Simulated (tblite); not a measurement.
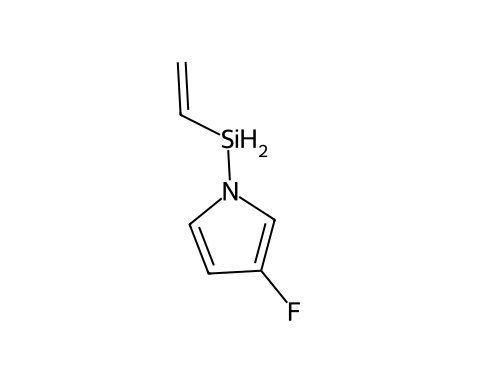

Structural formula above. Computed geometry: GFN2-xTB optimisation. A GFN2-xTB frequency run at this geometry shows a minimum.

Describe the 3D structure.

The molecule is C6H8FNSi. SMILES: `C=C[SiH2]n1ccc(F)c1`. Independent rings (smallest set): 1 of 5 members, 1 of them aromatic. Among its groups: alkene, C–F bond, Si–H bond, Si–N bond. This geometry has C1 symmetry. Coordination: 6 C trigonal planar; 1 Si tetrahedral; 1 N trigonal planar.

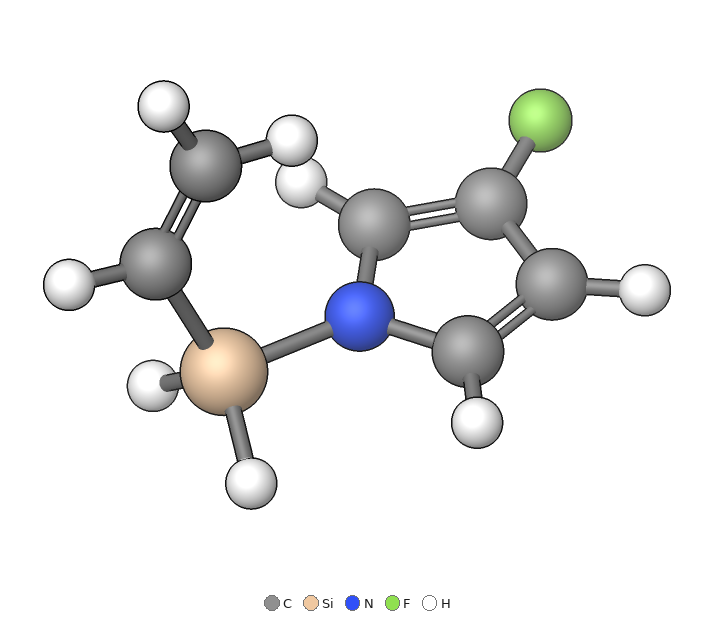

The GFN2-xTB harmonic vibrations run behind this (17 atoms in its input) needed 0.56 s (wall time) on one thread of Arm Neoverse V2, with a peak memory of 0.18 GiB. The host was shared with other jobs.
